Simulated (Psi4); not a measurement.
## GaBr: excited-state calculation

GaBr, computed with TDA (PBE)/6-31G*, RKS (Psi4 1.11).

The geometry comes from this level: PBE0-D4/def2-TZVP.

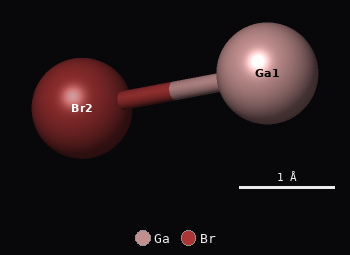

Fig. 1: The structure as given in the input (ball-and-stick view, seen at a tilt; atoms are numbered from 1 in the order of the input). Sticks mark near contacts. Bond lengths as drawn: Br–Ga 2.37 Å.

### Input file (job.in)
```python
memory 1600 MB

molecule m {
  0 1
  Ga     0.00000000     0.00000000     0.02613491
  Br     0.00000000     0.00000000     4.51289275
  units bohr
  symmetry c1
}

set {
  basis 6-31G*
  puream true
  scf_type pk
  dft_radial_points 35
  dft_spherical_points 110
  save_jk true
}

from psi4.driver.procrouting.response.scf_response import tdscf_excitations
e, wfn = energy('pbe', return_wfn=True)
states = tdscf_excitations(wfn, states=4, tda=True)
```

Command:
```bash
psi4 job.in job.out -n 1
```

### Log
```
Psi4 1.11 release

   => Loading Basis Set <=

    Name: 6-31G*
    Role: ORBITAL
    Keyword: BASIS

         ---------------------------------------------------------
                                   SCF
                              RKS Reference
                        1 Threads,   1525 MiB Core
         ---------------------------------------------------------

  ==> Geometry <==

    Molecular point group: c1
    Full point group: C_inf_v

    Geometry (in Bohr), charge = 0, multiplicity = 1:

       Center              X                  Y                   Z               Mass
    ------------   -----------------  -----------------  -----------------  -----------------
         GA           0.000000000000     0.000000000000    -2.395008812416    68.925573500000
         BR           0.000000000000     0.000000000000     2.091749027584    78.918337600000

  Running in c1 symmetry.

  Rotational constants: A = ************  B =      0.08128  C =      0.08128 [cm^-1]
  Rotational constants: A = ************  B =   2436.65924  C =   2436.65924 [MHz]
  Nuclear repulsion =  241.822723376575226

  Charge       = 0
  Multiplicity = 1
  Electrons    = 66
  Nalpha       = 33
  Nbeta        = 33

  ==> Algorithm <==

  SCF Algorithm Type is PK.
  DIIS enabled.
  MOM disabled.
  Fractional occupation disabled.
  Guess Type is SAD.
  Energy threshold   = 1.00e-06
  Density threshold  = 1.00e-06
  Integral threshold = 1.00e-12

  ==> Primary Basis <==

  Basis Set: 6-31G*
    Blend: 6-31G*
    Number of shells: 24
    Number of basis functions: 64
    Number of Cartesian functions: 70
    Spherical Harmonics?: true
    Max angular momentum: 2

  ==> DFT Potential <==

   => LibXC <=

    Version 7.1.2

   => Composite Functional: PBE <=

    PBE GGA Exchange-Correlation Functional

    Deriv               =              1
    GGA                 =           TRUE
    Meta                =          FALSE

    Exchange Hybrid     =          FALSE
    MP2 Hybrid          =          FALSE

   => Exchange Functionals <=

    1.0000     XC_GGA_X_PBE

   => Correlation Functionals <=

    1.0000     XC_GGA_C_PBE

   => LibXC Density Thresholds  <==

    XC_GGA_C_PBE:  1.00E-12
    XC_GGA_X_PBE:  1.00E-15

   => Molecular Quadrature <=

    Radial Scheme          =       TREUTLER
    Pruning Scheme         =           NONE
    Nuclear Scheme         =       TREUTLER

    Blocking Scheme        =         OCTREE
    BS radius alpha        =              1
    Pruning alpha          =              1
    Radial Points          =             35
    Spherical Points       =            110
    Total Points           =           7370
    Total Blocks           =             93
    Max Points             =            250
    Max Functions          =             59
    Weights Tolerance      =       1.00E-15

  ==> Integral Setup <==

  Using in-core PK algorithm.
   Calculation information:
      Number of atoms:                   2
      Number of AO shells:              24
      Number of primitives:             86
      Number of atomic orbitals:        70
      Number of basis functions:        64

      Integral cutoff                 1.00e-12
      Number of threads:                 1

  Performing in-core PK
  Using 4328480 doubles for integral storage.
  We computed 37911 shell quartets total.
  Whereas there are 45150 unique shell quartets.

  ==> DiskJK: Disk-Based J/K Matrices <==

    J tasked:                  Yes
    K tasked:                   No
    wK tasked:                  No
    Memory [MiB]:             1133
    Schwarz Cutoff:          1E-12

  Cached 100.0% of DFT collocation blocks in 0.010 [GiB].

  Minimum eigenvalue in the overlap matrix is 3.2438000190E-02.
  Reciprocal condition number of the overlap matrix is 1.0113955108E-02.
    Using symmetric orthogonalization.

  ==> Pre-Iterations <==

  SCF Guess: Superposition of Atomic Densities via on-the-fly atomic UHF (no occupation information).

   -------------------------
    Irrep   Nso     Nmo
   -------------------------
     A         64      64
   -------------------------
    Total      64      64
   -------------------------

  ==> Iterations <==

                        Total Energy        Delta E     RMS |[F,P]|

   @RKS iter SAD: -4493.01404096568513   -4.49301e+03   0.00000e+00
   @RKS iter   1: -4495.72863014854101   -2.71459e+00   5.21036e-02 DIIS/ADIIS
   @RKS iter   2: -4456.20884247426875    3.95198e+01   1.17273e-01 ADIIS
   @RKS iter   3: -4495.99567317311084   -3.97868e+01   5.41206e-02 DIIS/ADIIS
   @RKS iter   4: -4497.87146240443144   -1.87579e+00   2.65939e-03 DIIS/ADIIS
   @RKS iter   5: -4497.84797356378749    2.34888e-02   3.54047e-03 DIIS/ADIIS
   @RKS iter   6: -4497.88362164479258   -3.56481e-02   1.40590e-03 DIIS/ADIIS
   @RKS iter   7: -4497.88694634522562   -3.32470e-03   9.41080e-05 DIIS
   @RKS iter   8: -4497.88697337997019   -2.70347e-05   8.61804e-06 DIIS
   @RKS iter   9: -4497.88697371211856   -3.32148e-07   2.18414e-06 DIIS
   @RKS iter  10: -4497.88697372906063   -1.69421e-08   7.45429e-07 DIIS
  Energy and wave function converged.

  ==> Post-Iterations <==

   Electrons on quadrature grid:
      Ntotal   =   66.0051226662 ; deviation = 5.123e-03

    Orbital Energies [Eh]
    ---------------------

    Doubly Occupied:

       1A   -480.962889     2A   -370.978027     3A    -61.795770
       4A    -55.709589     5A    -55.708664     6A    -55.708664
       7A    -45.384599     8A    -40.229627     9A    -40.229627
      10A    -40.228020    11A     -8.400445    12A     -6.271068
      13A     -6.267420    14A     -6.267420    15A     -5.314913
      16A     -3.640210    17A     -3.640210    18A     -3.635183
      19A     -2.453719    20A     -2.452456    21A     -2.452456
      22A     -2.449843    23A     -2.449635    24A     -0.754651
      25A     -0.753753    26A     -0.753563    27A     -0.750056
      28A     -0.750056    29A     -0.677480    30A     -0.369432
      31A     -0.257116    32A     -0.257116    33A     -0.235528

    Virtual:

      34A     -0.093081    35A     -0.093081    36A     -0.015806
      37A      0.051734    38A      0.114167    39A      0.114167
      40A      0.121112    41A      0.259002    42A      0.317386
      43A      0.317386    44A      0.352543    45A      0.352543
      46A      0.360880    47A      0.361050    48A      0.386475
      49A      0.521870    50A      0.570937    51A      0.572063
      52A      0.688213    53A      0.688213    54A      0.908479
      55A      2.704000    56A      2.704962    57A      2.747372
      58A      2.747372    59A      2.818545    60A      4.606958
      61A      4.607252    62A      4.650792    63A      4.650792
      64A      4.774700

    Final Occupation by Irrep:
              A
    DOCC [    33 ]
    NA   [    33 ]
    NB   [    33 ]

  @RKS Final Energy: -4497.88697372906063

   => Energetics <=

    Nuclear Repulsion Energy =            241.8227233765752260
    One-Electron Energy =               -6747.2944627758934075
    Two-Electron Energy =                2173.2598903088501174
    DFT Exchange-Correlation Energy =    -165.6751246385930472
    Empirical Dispersion Energy =           0.0000000000000000
    VV10 Nonlocal Energy =                  0.0000000000000000
    Total Energy =                      -4497.8869737290606281

Computation Completed

Properties will be evaluated at   0.000000,   0.000000,   0.000000 [a0]

Properties computed using the SCF density matrix

 Multipole Moments:

 ------------------------------------------------------------------------------------
     Multipole            Electronic (a.u.)      Nuclear  (a.u.)        Total (a.u.)
 ------------------------------------------------------------------------------------

 L = 1.  Multiply by 2.5417464519 to convert [e a0] to [Debye]
 Dipole X            :         -0.0000000            0.0000000           -0.0000000
 Dipole Y            :          0.0000000            0.0000000            0.0000000
 Dipole Z            :          0.1679605           -1.0340572           -0.8660967
 Magnitude           :                                                    0.8660967

 ------------------------------------------------------------------------------------

	total time  =          2 seconds =       0.03 minutes

******************************************************************************************
**********                               WARNING                                **********
**********       The names of excited state variables changed between 1.5       **********
**********     and 1.6. For a quick solution, remove the symmetry specifier     **********
**********   from the variable name. For full details, see 'Notes on Psivars'   **********
**********                        in the documentation.                         **********
******************************************************************************************

         ---------------------------------------------------------
                         TDSCF excitation energies
         ---------------------------------------------------------

  ==> Options <==

     Residual threshold  : 1.0000e-04
     Initial guess       : denominators
     Reference           : RHF
     Solver type         : TDA (Davidson)

  ==> Requested Excitations <==

      4 singlet states with A symmetry

  ==> Seeking the lowest 4 singlet states with A symmetry

                         Generalized Davidson Solver

  ==> Options <==

    Max number of iterations        = 60
    Eigenvector tolerance           = 1.0000e-04
    Max number of expansion vectors = 800

  => Iterations <=
                           Max[D[value]]     Max[|R|]   # vectors
  DavidsonSolver iter   1:   1.67499e-01  3.92354e-02     16
  DavidsonSolver iter   2:   2.24062e-03  3.54364e-03     19
  DavidsonSolver iter   3:   9.93965e-06  5.29276e-04     22
  DavidsonSolver iter   4:   1.13671e-07  1.31960e-05     24      Converged

******************************************************************************************
**********                               WARNING                                **********
**********  Length-gauge rotatory strengths are **NOT** gauge-origin invariant  **********
******************************************************************************************

                                    Excitation Energy         Total Energy        Oscillator Strength             Rotatory Strength
     #   Sym: GS->ES (Trans)        au              eV              au          au (length)    au (velocity)    au (length)    au (velocity)
    ---- -------------------- --------------- --------------- --------------- --------------- --------------- --------------- ---------------
     1        A->A (1 A)       0.16403         4.46362        -4497.72294      0.0000          0.0000         -0.0000         -0.0000
     2        A->A (1 A)       0.16468         4.48123        -4497.72229      0.0690          0.0156          0.0000          0.0000
     3        A->A (1 A)       0.16468         4.48124        -4497.72229      0.0690          0.0156         -0.0000         -0.0000
     4        A->A (1 A)       0.16725         4.55117        -4497.71972      0.0000          0.0000         -0.0000          0.0000

Contributing excitations
Only contributions with abs(coeff) > 1.00e-01 will be printed:

Excited State    1 (1 A):   0.16403 au   277.77 nm f = 0.0000
  Sums of squares: Xssq =  1.000000e+00
     31a  ->  34a     0.707107 (50.000%)
     32a  ->  35a    -0.707107 (50.000%)

Excited State    2 (1 A):   0.16468 au   276.67 nm f = 0.0690
  Sums of squares: Xssq =  1.000000e+00
     30a  ->  34a    -0.192405 ( 3.702%)
     33a  ->  34a     0.977066 (95.466%)

Excited State    3 (1 A):   0.16468 au   276.67 nm f = 0.0690
  Sums of squares: Xssq =  1.000000e+00
     30a  ->  35a     0.192405 ( 3.702%)
     33a  ->  35a    -0.977066 (95.466%)

Excited State    4 (1 A):   0.16725 au   272.42 nm f = 0.0000
  Sums of squares: Xssq =  1.000000e+00
     31a  ->  35a     0.702657 (49.373%)
     32a  ->  34a    -0.702657 (49.373%)

******************************************************************************************
**********                               WARNING                                **********
**********       The names of excited state variables changed between 1.5       **********
**********     and 1.6. For a quick solution, remove the symmetry specifier     **********
**********   from the variable name. For full details, see 'Notes on Psivars'   **********
**********                        in the documentation.                         **********
******************************************************************************************

    Psi4 run time: 0:00:02.84
```

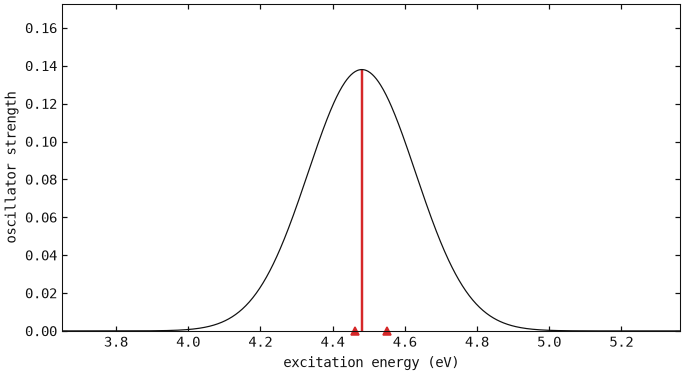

Fig. 2: Computed excitations as sticks (degenerate states added up, dark ones marked on the axis), with a Gaussian envelope of 0.35 eV full width at half maximum, scaled to the tallest. Of the 4 states the lowest lies at 4.46 eV (f = 0.000); the strongest line is at 4.48 eV, or 277 nm (f = 0.138, summed over 2 states that lie within 0.004 eV).

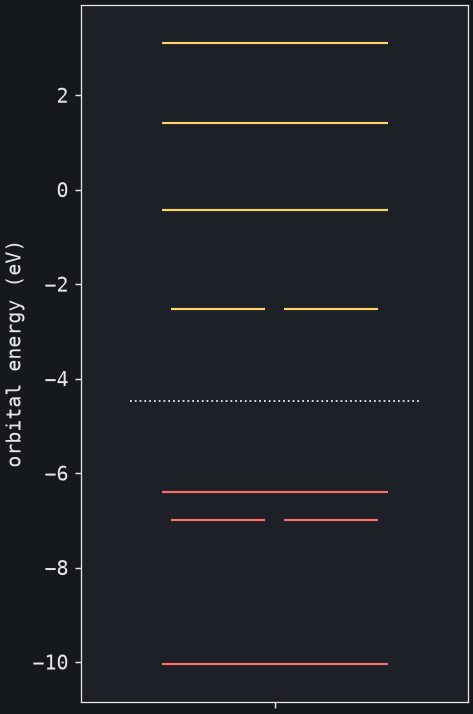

Fig. 3: Orbital energies near the frontier; the dotted line parts filled from empty levels, and levels within 0.02 eV of each other stand side by side. Highest filled −6.41 eV, lowest empty −2.53 eV, 3.88 eV apart.

### Results in brief

- outcome: converged
- total energy: −4497.886974 hartree
- basis functions: 64
- HOMO: −6.41 eV
- LUMO: −2.53 eV
- dipole moment: 2.20 D
- lowest excitation: 4.46 eV
- hardware: 1 thread of Intel Xeon @ 2.70GHz, 189 GiB of memory available, shared host
- wall time: 4.5 s
- peak memory: 0.25 GiB
